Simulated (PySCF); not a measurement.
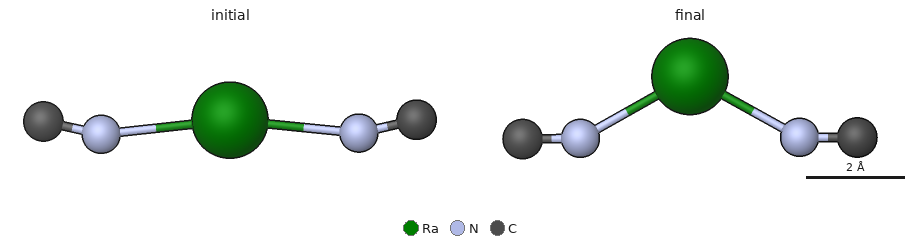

The structure of RaC2N2 before (left) and after (right) a relaxation, at one scale.

The picture is a ball-and-stick view, seen face on.

The start is a saddle point found before, displaced along its imaginary mode.

Level of theory: RKS PBE0, Ra CRENBL with ECP78, N def2-SVP, C def2-SVP; non-relativistic Hamiltonian with scalar-relativistic core potentials; density fitting in PySCF 2.14.0.

Input file:
```
mol = gto.M(atom='''
Ra     0.02894     0.00053    -0.00000
N     -0.24996    -0.00457     2.63598
C      0.01917     0.00035     3.81752
N     -0.24996    -0.00457    -2.63598
C      0.01917     0.00035    -3.81752''',
    basis={'Ra': 'CRENBL', 'N': 'def2-SVP', 'C': 'def2-SVP'},
    ecp={'Ra': 'CRENBL'},
    charge=0, spin=0)
mf = dft.RKS(mol, xc='PBE0')
mf.grids.atom_grid = (50, 194)  # f atoms: at least (60, 302), unpruned
mf = mf.density_fit()  # Ra AutoAux, N def2-universal-JKFIT, C def2-universal-JKFIT
mf.conv_tol = 1e-08; mf.max_cycle = 55
mf.kernel(dm0)
# quasi-Newton relaxation in Cartesian coordinates to a largest gradient under 0.00045 Eh/bohr, steps kept in the point group
```

Launched with:
```bash
OMP_NUM_THREADS=2 python run.py
```

Describe what moved and what it gained.

After 11 geometry steps the energy has fallen by 0.286 eV. The largest force component goes from 3 to 0.0033 eV/Å. The atom that moves furthest after the best rigid fit is Ra1 (0.90 Å). Largest moves by element: Ra 0.90 Å, C 0.54 Å, N 0.40 Å. Some distances before and after: Ra1–N2 2.651 → 2.573 Å, N2–C3 1.212 → 1.182 Å. Among the angles between lasting bonds that change: N2–Ra1–N4 167.9° → 121.2°, Ra1–N2–C3 161.1° → 151.1°.

The PySCF run behind this (5 atoms in its input) took 24 s of wall time on 2 threads of Arm Neoverse V2. The host was shared with other jobs.
